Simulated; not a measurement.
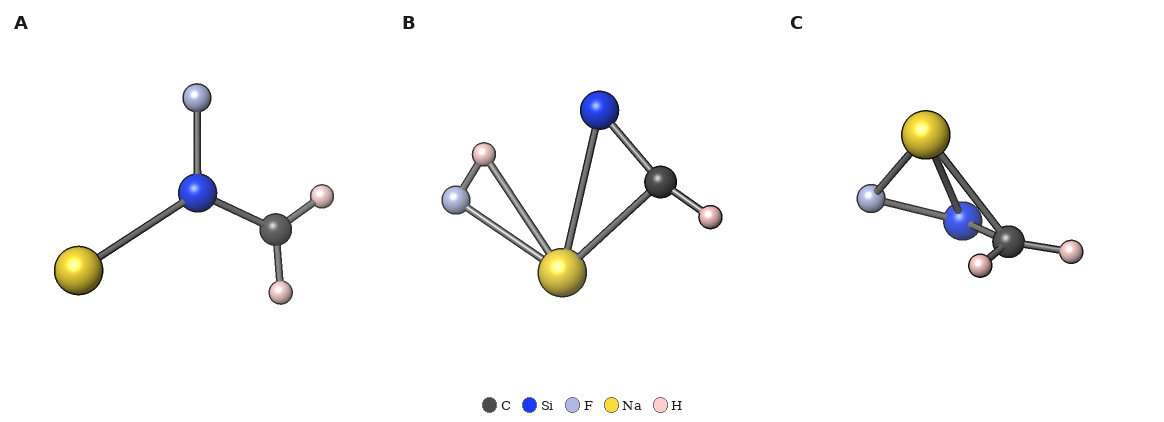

3 stationary structures of one formula. Geometries: PBE0-D4/def2-TZVP. Electronic energies: RHF-CCSD(T) (frozen core)/def2-TZVPP, without zero-point energy. No frequency run is at hand to confirm each as a minimum.

Which is lowest in energy, and by how much?

Answer. C is lowest (C1); A lies 0.430 eV above it (Cs), B lies 2.150 eV above it (Cs).

Time and hardware: 3 timed runs behind this (CCSD(T)/def2-TZVPP; inputs of 6 atoms) took 36 to 38 s of wall time each, on 2 threads of Arm Neoverse V1. The hosts were shared, so the times are rough. The program was a development build.
